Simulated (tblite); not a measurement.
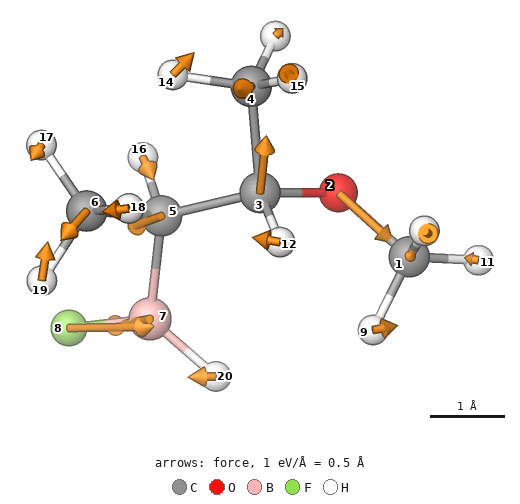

Starting geometry of C5H12BFO with the computed forces as orange arrows. Style: ball-and-stick. Shown at a tilt.

Method: GFN2-xTB geometry optimisation, gas phase (tblite 0.8.0). 

**Is this structure relaxed? If not, where do the atoms go?**

It isn't relaxed: the largest force vector, on the B atom, is 3.36 eV/Å. The final displacements have little in common with the starting forces (cosine between the two patterns 0.26). After 214 geometry steps the energy has fallen by 152.2 kJ/mol. The F atom moves most after the best rigid fit: 1.94 Å. By element the largest moves are F 1.94 Å, H 1.37 Å, B 0.80 Å, O 0.65 Å, C 0.49 Å. Among the contacts that change: B–O 3.093 → 1.727 Å, B–C 2.600 → 2.219 Å, B–F 1.456 → 1.355 Å, B–C 1.565 → 1.633 Å. Among the angles between lasting bonds that change: C–C–B 116.8° → 88.9°, O–C–C 115.7° → 96.0°, C–O–C 103.8° → 118.0°. Among other motions, torsion angles change about C–C by about 55°, C–C by about 35°, C–C by about 30°. The run took 4.5 s on 1 thread of Intel(R) Xeon(R) Processor @ 2.50GHz, on a shared host.
